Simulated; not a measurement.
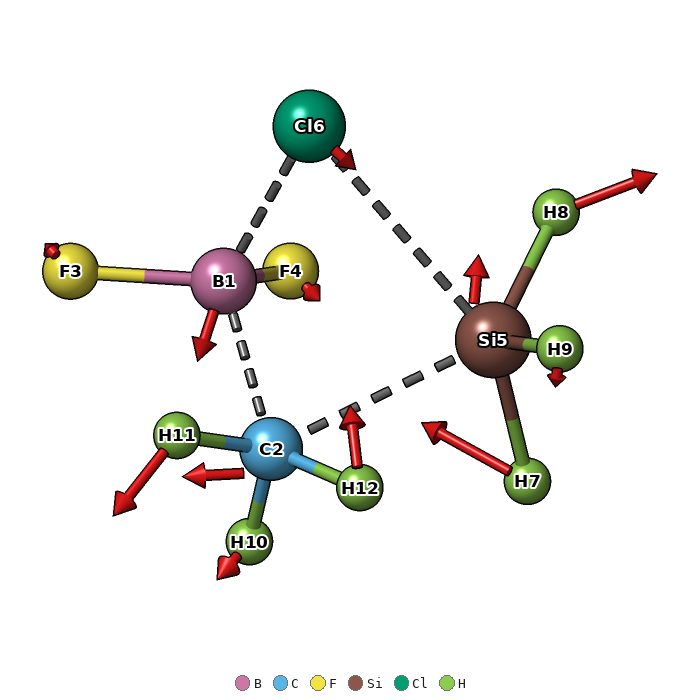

The arrows show one normal mode. Broken sticks mark bonds that form or break. Harmonic vibrations computed with RKS PBE0-D4/def2-TZVP at a stationary point of the same level. It is a saddle point of order 1.

Question: Estimate its harmonic wavenumber.

Answer: 273i cm⁻¹; it is mode 1 of 30 counted from the lowest. It is the reaction coordinate: B1–Cl6 forms (1.93 Å), C2–Si5 forms (2.21 Å), B1–C2 breaks (1.72 Å), Si5–Cl6 breaks (2.59 Å), or the reverse.

Run time: the PBE0-D4/def2-TZVP vibrational analysis behind this (12 atoms in its input) took 2.2 min (wall time) on 8 threads of Arm Neoverse V2. The host was shared with other jobs. The program was a development build.
